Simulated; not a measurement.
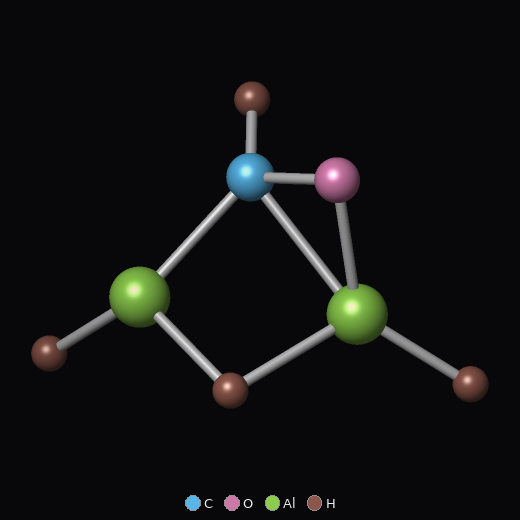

The geometry was computed by an optimisation with PBE0-D4/def2-TZVP. No frequency run is at hand to confirm it as a minimum. Level of theory: RKS PBE0-D4/def2-TZVPP.

Estimate the HOMO energy (Kohn–Sham orbital).

−5.68 eV.

Estimate the dispersion correction.

−13.3 kJ/mol.

Give the LUMO energy (Kohn–Sham orbital) at this level.

−1.61 eV.

Run time: the PBE0-D4/def2-TZVPP run behind this (8 atoms in its input) took 3.6 s on 2 threads of Arm Neoverse V2. The host was shared with other jobs. The program was a development build.
